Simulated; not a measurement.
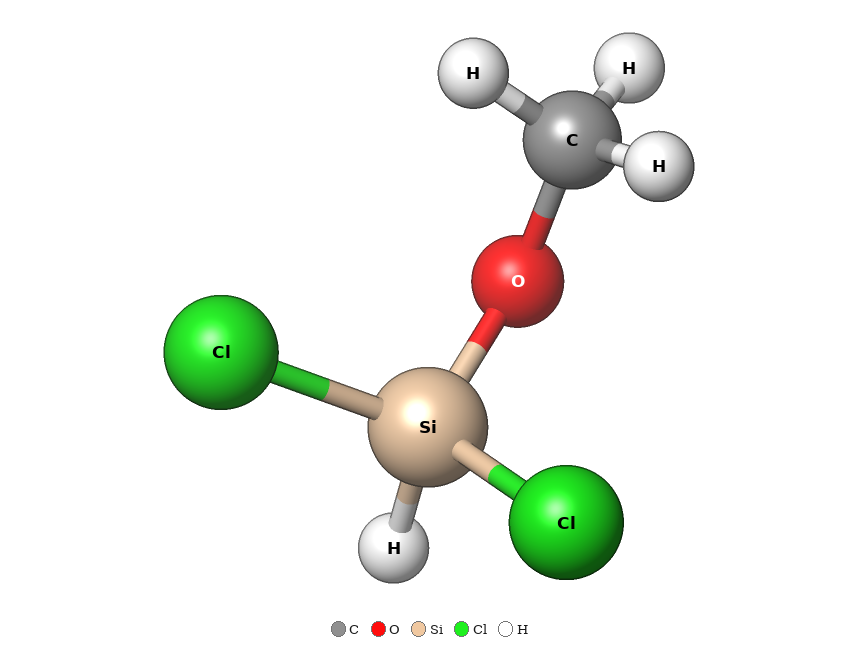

The computed structure is the end point of a PBE0-D4/def2-TZVP optimisation. Program: an electronic-structure code.

Compare HOMO energy (eV), dipole (D), HOMO–LUMO gap (eV) at these levels: B3LYP-D4/def2-TZVPP; PBE-D4/def2-TZVPP; r2SCAN-D4/def2-TZVPP; ωB97M-V/def2-TZVPP.

```csv
level,HOMO energy (eV),dipole (D),HOMO–LUMO gap (eV)
B3LYP-D4/def2-TZVPP,−8.62,1.38,8.99
PBE-D4/def2-TZVPP,−7.34,1.37,6.98
r2SCAN-D4/def2-TZVPP,−7.70,1.41,7.76
ωB97M-V/def2-TZVPP,−11.22,1.39,13.71
```

Run times: 4 timed runs behind this (inputs of 9 atoms) needed 2.5 to 12 s of wall time each, on 4 threads of Arm Neoverse V1. The hosts were shared, so the times are rough. The program was a development build.
